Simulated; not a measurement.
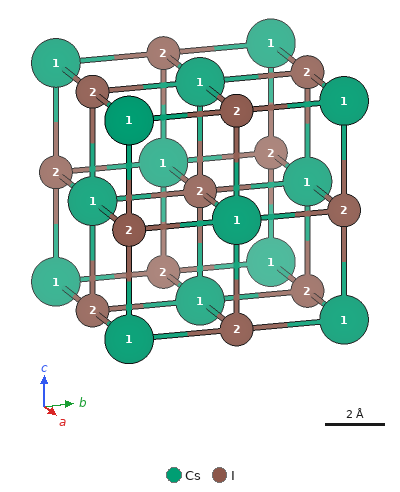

Fig. 1: The structure as given in the input (ball-and-stick view of the cell 4 times as large as that of the calculation, set on its symmetry axes, seen slightly off an axis; atoms are numbered from 1 in the order of the input). An atom can appear more than once, as a periodic image.

# Geometry relaxation, with input and output: CsI (part 1 of 2)

CsI (2 atoms in the cell), computed with DFT, LDA, PAW with the program's default frozen-core files, scalar-relativistic, no spin polarisation.

The structure was built on a prototype by a generator; it need not be a known phase. It belongs to a series of runs on one base structure; here: bulk cell relaxed. Figures and captions count atoms from 1; the log counts them from 0 in places.

The input
```yaml
crystal:
  lattice:
    - [0.0, 3.905081252, 3.905081252]
    - [3.905081252, 0.0, 3.905081252]
    - [3.905081252, 3.905081252, 0.0]
  atoms:
    - { symbol: Cs, position: [0.0, 0.0, 0.0] }
    - { symbol: I, position: [0.5, 0.5, 0.5] }
kpoints:
  mp_grid: { grid: [7, 7, 7] }
scf:
  occupations: { method: fermi_dirac, width: 0.02 }
hamiltonian:
  xc: lda
  pseudopotentials: { kind: paw }
output:
  forces: true
  stress: true
  write_density: true
  write_potential: true
  elf: true
  volumetric_format: npy
relax:
  f_tol: 0.005
  max_steps: 40
  cell: {}
```

Hardware: 2 threads of Arm Neoverse V1, 24 GiB of memory available, shared host.

Command:
```bash
dft run input.yaml --threads 2 --pin off --max-ram 4096MiB --backend cpu --events-out ev --progress --plain --runs-dir out
```

Log
```
Engine: dft, aarch64-unknown-linux-gnu
Pseudopotentials: kind: paw
Pseudopotential: Cs, paw, valence charge 9, recommended cutoff 420 eV (normal), Cs.paw
Pseudopotential: I, paw, valence charge 17, recommended cutoff 420 eV (normal), I.paw
Functional definition: SPW92
  exchange = slater_x
  correlation = pw_c
Crystal: 2 atoms, lattice volume = 119.102 Å³
Basis set: ecut = 420 eV, 2277 PW (Γ)
Bands: 17, of which v1, the nominal top of the filled ones, is band 13 counted from 1 (12 counted from 0)
Symmetry: 48 space group operations
Space group: Fm-3m (ITA 225), of the structure as read, at distance tolerance 4.9e-5 Å
k-points: 20 of 343
Non-local potential: Cs, projectors of the file, l = 0: 3, l = 1: 2, l = 2: 2, l = 3: 2
Non-local potential: I, projectors of the file, l = 0: 2, l = 1: 2, l = 2: 2, l = 3: 2
PAW form: soft (Blöchl's): semilocal exchange-correlation on the pseudo side does not see the compensation charge
PAW frozen core: Cs, regenerated for the run's functional, and the local potential with it (the file was generated under x = pbe(κ = 0.804, μ = 0.2195149727645171), c = pbe(β = 0.06672455060314922))
PAW frozen core: I, regenerated for the run's functional, and the local potential with it (the file was generated under x = pbe(κ = 0.804, μ = 0.2195149727645171), c = pbe(β = 0.06672455060314922))
PAW one-centre angular grid: Cs, 194 points (default); XC on 64 Gauss nodes
PAW one-centre angular grid: I, 590 points (default); XC on 64 Gauss nodes
Initial density: superposition of atomic densities (neutral atoms: chi_scale 0, normalization atom), corrected by the library's trained network
Initial wavefunctions: pseudopotential atomic-orbital guess
Functional: x = slater, c = lda
SCF iter   1: F=—  HF=-12863.760712 eV  |F-HF|=—  |Δ(HF+E_count)|=         —  Δρ=3.29e-3  dr2=7.68e-3  ethr=1.77e-3  ⟨swp⟩=8.2  Hψ=2077  notcnv=0
preconditioner: auto → none  [insulator: Δε(μ)=3.519 eV  Ē_g=10.534 eV  σ=0.020 eV  W_gap=1.00  n_scr=14 (ndim 8)  ℏωp=12.7 eV  f_vac=0.193  D(μ)=0.00/eV (n_scr^D=0)  ε∞_Penn≈2.5]
SCF iter   2: F=—  HF=-12863.759373 eV  |F-HF|=—  |Δ(HF+E_count)|=   1.34e-3  Δρ=1.62e-3  dr2=1.51e-3  ethr=2.95e-5  ⟨swp⟩=3.4  Hψ=796  notcnv=0
SCF iter   3: F=—  HF=-12863.759336 eV  |F-HF|=—  |Δ(HF+E_count)|=   3.64e-5  Δρ=2.54e-4  dr2=1.15e-4  ethr=5.82e-6  ⟨swp⟩=1.0  Hψ=340  notcnv=0
SCF iter   4: F=—  HF=-12863.759308 eV  |F-HF|=—  |Δ(HF+E_count)|=   2.89e-5  Δρ=2.82e-5  dr2=8.25e-7  ethr=4.44e-7  ⟨swp⟩=2.5  Hψ=536  notcnv=0
SCF iter   5: F=—  HF=-12863.759307 eV  |F-HF|=—  |Δ(HF+E_count)|=   3.23e-7  Δρ=4.49e-6  dr2=2.79e-8  ethr=3.17e-9  ⟨swp⟩=2.0  Hψ=600  notcnv=0
SCF iter   6: F=-12863.759307 eV  HF=-12863.759307 eV  |F-HF|=1.24e-9  |Δ(HF+E_count)|=   2.41e-9  Δρ=1.31e-6  dr2=1.29e-9  ethr=1.07e-10  ⟨swp⟩=6.1  Hψ=1953  notcnv=0
SCF 1 converged in 6 iterations: F = -12863.759307 eV  dr2 = 1.29e-9
  greatest PAW one-centre occupation: 1.000 electrons in one spin orbital (limit 2), on the I atom at site 1 (counted from 0), in its partial waves of l = 2
relax step   1: F+E_penalty+E_count = -12863.75930718 eV  Δ(F+E_penalty+E_count) = +0.000e0 eV  max|allowed force component| = 2.553e-28 eV/Å  Δτ_max = 0.0000 Å  P = -1.278 GPa  Ω = 119.102 Å³  (6 SCF iters, dr2 threshold 1.00e-7 eV, accepted)
Crystal: 2 atoms, lattice volume = 113.686 Å³
Basis set: ecut = 420 eV, 2229 PW (Γ)
Initial density: handed on by an earlier stage of this run
Initial wavefunctions: those handed on with the density
iter 1 solved again at ethr=1.67e-5 eV; its pass at ethr=3.10e-3 eV (dr2=4.33e-3 eV) is discarded
SCF iter   1: F=—  HF=-12863.799657 eV  |F-HF|=—  |Δ(HF+E_count)|=         —  Δρ=1.12e-3  dr2=4.43e-3  ethr=1.67e-5  ⟨swp⟩=2.2  Hψ=2565  notcnv=0
preconditioner: auto → none  [insulator: Δε(μ)=3.573 eV  Ē_g=10.577 eV  σ=0.020 eV  W_gap=1.00  n_scr=14 (ndim 8)  ℏωp=13.0 eV  f_vac=0.154  D(μ)=0.00/eV (n_scr^D=0)  ε∞_Penn≈2.5]
SCF iter   2: F=—  HF=-12863.797914 eV  |F-HF|=—  |Δ(HF+E_count)|=   1.74e-3  Δρ=3.88e-4  dr2=2.22e-4  ethr=1.67e-5  ⟨swp⟩=3.0  Hψ=616  notcnv=0
SCF iter   3: F=—  HF=-12863.797851 eV  |F-HF|=—  |Δ(HF+E_count)|=   6.30e-5  Δρ=1.57e-4  dr2=3.08e-5  ethr=8.54e-7  ⟨swp⟩=2.0  Hψ=600  notcnv=0
SCF iter   4: F=—  HF=-12863.797849 eV  |F-HF|=—  |Δ(HF+E_count)|=   1.97e-6  Δρ=2.91e-5  dr2=1.14e-6  ethr=1.18e-7  ⟨swp⟩=1.9  Hψ=474  notcnv=0
SCF iter   5: F=-12863.797849 eV  HF=-12863.797849 eV  |F-HF|=3.41e-9  |Δ(HF+E_count)|=   1.43e-7  Δρ=4.84e-6  dr2=1.58e-8  ethr=7.69e-10  ⟨swp⟩=8.9  Hψ=2173  notcnv=0
SCF 2 converged in 5 iterations: F = -12863.797849 eV  dr2 = 1.58e-8
relax step   2: F+E_penalty+E_count = -12863.79784943 eV  Δ(F+E_penalty+E_count) = -3.854e-2 eV  max|allowed force component| = 1.949e-29 eV/Å  Δτ_max = 0.0000 Å  P = -0.962 GPa  Ω = 113.686 Å³  energy of the carried Pulay correction = +3.561e-4 eV  (5 SCF iters, dr2 threshold 2.00e-7 eV, accepted)
Crystal: 2 atoms, lattice volume = 99.900 Å³
Basis set: ecut = 420 eV, 1917 PW (Γ)
iter 1 solved again at ethr=9.85e-5 eV; its pass at ethr=3.10e-3 eV (dr2=2.56e-2 eV) is discarded
SCF iter   1: F=—  HF=-12863.836430 eV  |F-HF|=—  |Δ(HF+E_count)|=         —  Δρ=2.98e-3  dr2=2.58e-2  ethr=9.85e-5  ⟨swp⟩=1.4  Hψ=2485  notcnv=0
preconditioner: auto → none  [insulator: Δε(μ)=3.785 eV  Ē_g=10.744 eV  σ=0.020 eV  W_gap=1.00  n_scr=14 (ndim 8)  ℏωp=13.9 eV  f_vac=0.096  D(μ)=0.00/eV (n_scr^D=0)  ε∞_Penn≈2.7]
SCF iter   2: F=—  HF=-12863.826048 eV  |F-HF|=—  |Δ(HF+E_count)|=   1.04e-2  Δρ=1.04e-3  dr2=1.20e-3  ethr=9.85e-5  ⟨swp⟩=3.3  Hψ=645  notcnv=0
SCF iter   3: F=—  HF=-12863.825682 eV  |F-HF|=—  |Δ(HF+E_count)|=   3.66e-4  Δρ=4.30e-4  dr2=1.80e-4  ethr=4.60e-6  ⟨swp⟩=2.0  Hψ=831  notcnv=0
SCF iter   4: F=—  HF=-12863.825681 eV  |F-HF|=—  |Δ(HF+E_count)|=   6.64e-7  Δρ=8.07e-5  dr2=6.49e-6  ethr=6.93e-7  ⟨swp⟩=1.9  Hψ=481  notcnv=0
SCF iter   5: F=-12863.825682 eV  HF=-12863.825682 eV  |F-HF|=1.66e-9  |Δ(HF+E_count)|=   3.59e-7  Δρ=1.15e-5  dr2=8.87e-8  ethr=7.69e-10  ⟨swp⟩=7.5  Hψ=2274  notcnv=0
SCF 3 converged in 5 iterations: F = -12863.825682 eV  dr2 = 8.87e-8
relax step   3: F+E_penalty+E_count = -12863.82568183 eV  Δ(F+E_penalty+E_count) = -2.783e-2 eV  max|allowed force component| = 3.377e-29 eV/Å  Δτ_max = 0.0000 Å  P = +0.549 GPa  Ω = 99.900 Å³  energy of the carried Pulay correction = +1.342e-3 eV  (5 SCF iters, dr2 threshold 2.00e-7 eV, accepted)
Crystal: 2 atoms, lattice volume = 104.501 Å³
Basis set: ecut = 420 eV, 2085 PW (Γ)
iter 1 solved again at ethr=1.20e-5 eV; its pass at ethr=3.10e-3 eV (dr2=3.11e-3 eV) is discarded
SCF iter   1: F=—  HF=-12863.832671 eV  |F-HF|=—  |Δ(HF+E_count)|=         —  Δρ=1.03e-3  dr2=3.27e-3  ethr=1.20e-5  ⟨swp⟩=2.2  Hψ=2559  notcnv=0
preconditioner: auto → none  [insulator: Δε(μ)=3.862 eV  Ē_g=10.721 eV  σ=0.020 eV  W_gap=1.00  n_scr=14 (ndim 8)  ℏωp=13.6 eV  f_vac=0.130  D(μ)=0.00/eV (n_scr^D=0)  ε∞_Penn≈2.6]
SCF iter   2: F=—  HF=-12863.831366 eV  |F-HF|=—  |Δ(HF+E_count)|=   1.31e-3  Δρ=3.65e-4  dr2=1.63e-4  ethr=1.20e-5  ⟨swp⟩=3.0  Hψ=603  notcnv=0
SCF iter   3: F=—  HF=-12863.831319 eV  |F-HF|=—  |Δ(HF+E_count)|=   4.69e-5  Δρ=1.53e-4  dr2=2.48e-5  ethr=6.29e-7  ⟨swp⟩=2.0  Hψ=600  notcnv=0
SCF iter   4: F=—  HF=-12863.831319 eV  |F-HF|=—  |Δ(HF+E_count)|=   3.76e-7  Δρ=3.05e-5  dr2=1.07e-6  ethr=9.54e-8  ⟨swp⟩=1.9  Hψ=468  notcnv=0
SCF iter   5: F=-12863.831319 eV  HF=-12863.831319 eV  |F-HF|=1.04e-9  |Δ(HF+E_count)|=   5.48e-8  Δρ=4.60e-6  dr2=1.58e-8  ethr=7.69e-10  ⟨swp⟩=8.8  Hψ=2151  notcnv=0
SCF 4 converged in 5 iterations: F = -12863.831319 eV  dr2 = 1.58e-8
relax step   4: F+E_penalty+E_count = -12863.83131923 eV  Δ(F+E_penalty+E_count) = -5.637e-3 eV  max|allowed force component| = 4.510e-29 eV/Å  Δτ_max = 0.0000 Å  P = -0.102 GPa  Ω = 104.501 Å³  energy of the carried Pulay correction = +9.994e-4 eV  (5 SCF iters, dr2 threshold 2.00e-7 eV, accepted)
Crystal: 2 atoms, lattice volume = 103.752 Å³
iter 1 solved again at ethr=2.81e-7 eV; its pass at ethr=3.10e-3 eV (dr2=7.30e-5 eV) is discarded
SCF iter   1: F=—  HF=-12863.831669 eV  |F-HF|=—  |Δ(HF+E_count)|=         —  Δρ=1.66e-4  dr2=8.44e-5  ethr=2.81e-7  ⟨swp⟩=2.5  Hψ=2291  notcnv=0
preconditioner: auto → none  [insulator: Δε(μ)=3.822 eV  Ē_g=10.718 eV  σ=0.020 eV  W_gap=1.00  n_scr=14 (ndim 8)  ℏωp=13.6 eV  f_vac=0.119  D(μ)=0.00/eV (n_scr^D=0)  ε∞_Penn≈2.6]
SCF iter   2: F=—  HF=-12863.831635 eV  |F-HF|=—  |Δ(HF+E_count)|=   3.43e-5  Δρ=5.69e-5  dr2=3.97e-6  ethr=2.81e-7  ⟨swp⟩=2.0  Hψ=480  notcnv=0
SCF iter   3: F=—  HF=-12863.831633 eV  |F-HF|=—  |Δ(HF+E_count)|=   1.13e-6  Δρ=2.41e-5  dr2=6.04e-7  ethr=1.53e-8  ⟨swp⟩=2.0  Hψ=600  notcnv=0
SCF iter   4: F=—  HF=-12863.831633 eV  |F-HF|=—  |Δ(HF+E_count)|=   9.30e-9  Δρ=4.72e-6  dr2=2.63e-8  ethr=2.32e-9  ⟨swp⟩=1.9  Hψ=467  notcnv=0
SCF iter   5: F=-12863.831633 eV  HF=-12863.831633 eV  |F-HF|=1.09e-11  |Δ(HF+E_count)|=  1.24e-10  Δρ=7.73e-7  dr2=4.11e-10  ethr=1.00e-10  ⟨swp⟩=7.7  Hψ=1803  notcnv=0
SCF 5 converged in 5 iterations: F = -12863.831633 eV  dr2 = 4.11e-10
relax step   5: F+E_penalty+E_count = -12863.83163347 eV  Δ(F+E_penalty+E_count) = -3.142e-4 eV  max|allowed force component| = 2.174e-29 eV/Å  Δτ_max = 0.0000 Å  P = -0.008 GPa  Ω = 103.752 Å³  energy of the carried Pulay correction = +1.054e-3 eV  (5 SCF iters, dr2 threshold 2.60e-8 eV, accepted)
Initial wavefunctions: pseudopotential atomic-orbital guess (no wavefunctions were taken with the density)
iter 1 solved again at ethr=9.51e-7 eV; its pass at ethr=3.10e-3 eV (dr2=2.47e-4 eV) is discarded
SCF iter   1: F=—  HF=-12863.830616 eV  |F-HF|=—  |Δ(HF+E_count)|=         —  Δρ=7.80e-5  dr2=9.44e-7  ethr=9.51e-7  ⟨swp⟩=3.2  Hψ=2921  notcnv=0
preconditioner: auto → none  [insulator: Δε(μ)=3.829 eV  Ē_g=10.720 eV  σ=0.020 eV  W_gap=1.00  n_scr=14 (ndim 8)  ℏωp=13.6 eV  f_vac=0.124  D(μ)=0.00/eV (n_scr^D=0)  ε∞_Penn≈2.6]
SCF iter   2: F=—  HF=-12863.830616 eV  |F-HF|=—  |Δ(HF+E_count)|=   3.09e-7  Δρ=3.57e-5  dr2=2.04e-7  ethr=3.63e-9  ⟨swp⟩=2.0  Hψ=580  notcnv=0
SCF iter   3: F=—  HF=-12863.830616 eV  |F-HF|=—  |Δ(HF+E_count)|=   7.21e-8  Δρ=6.46e-6  dr2=2.77e-8  ethr=7.86e-10  ⟨swp⟩=3.0  Hψ=580  notcnv=0
SCF iter   4: F=—  HF=-12863.830616 eV  |F-HF|=—  |Δ(HF+E_count)|=   5.81e-9  Δρ=1.99e-6  dr2=8.84e-10  ethr=1.07e-10  ⟨swp⟩=3.0  Hψ=653  notcnv=0
SCF iter   5: F=-12863.830616 eV  HF=-12863.830616 eV  |F-HF|=7.28e-12  |Δ(HF+E_count)|=  4.73e-10  Δρ=1.48e-7  dr2=8.27e-12  ethr=1.00e-12  ⟨swp⟩=5.4  Hψ=1934  notcnv=0
SCF 6 converged in 5 iterations: F = -12863.830616 eV  dr2 = 8.27e-12
relax step   6: F+E_penalty+E_count = -12863.83061613 eV  Δ(F+E_penalty+E_count) = +1.017e-3 eV  max|allowed force component| = 1.828e-29 eV/Å  Δτ_max = 0.0000 Å  P = -0.011 GPa  Ω = 103.752 Å³  stress off target by 1.07e-2 GPa  SCF on the basis re-selected at this cell (its energy is not comparable with the rows above)  (5 SCF iters)
```

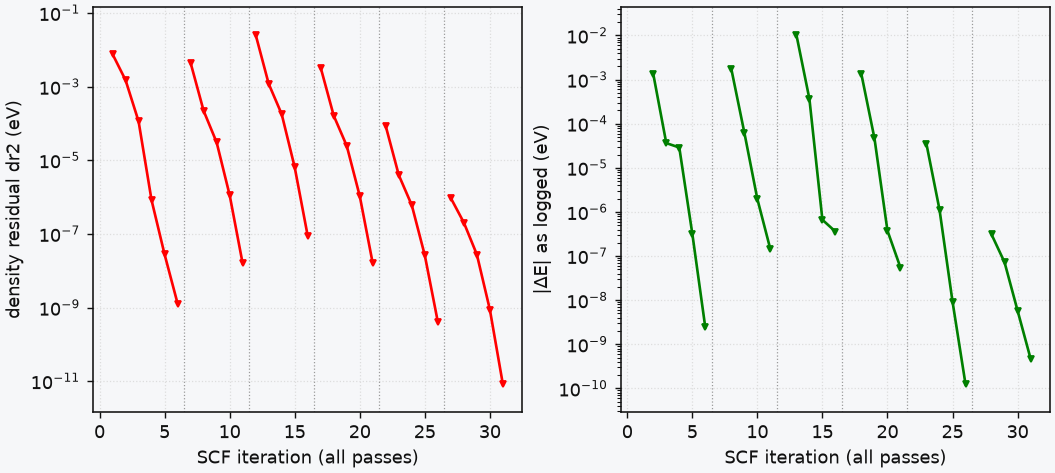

Fig. 2: Convergence of the self-consistent field: density residual dr2 and size of the energy change against the SCF iteration. The dotted lines part the SCF passes of the relaxation: geometry steps, rejected trials and re-solves on a re-selected basis. The 6 passes take 5 to 6 iterations each, 31 in all.

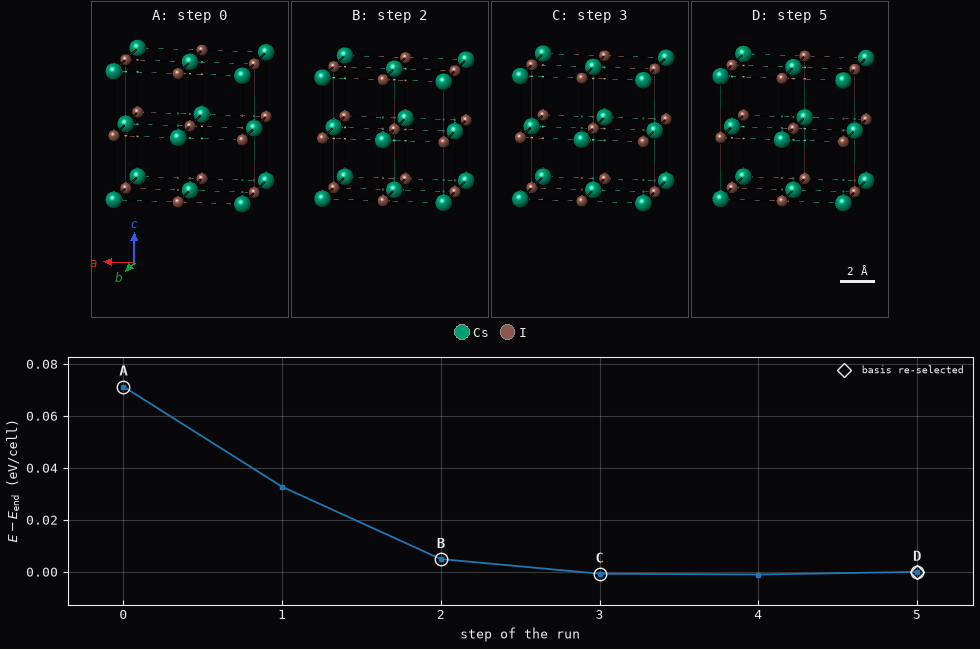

Fig. 3: Frames of the relaxation (ball-and-stick view of the cell 4 times as large as that of the calculation, set on its symmetry axes, seen at an oblique angle) above the curves, on which the letters mark them (the first geometry is step 0 here and step 1 in the log).

The run behind this (2 atoms in its input) took 8.2 s of wall time on 2 threads of Arm Neoverse V1. The machine was shared, so the time is rough. The program was a development build.
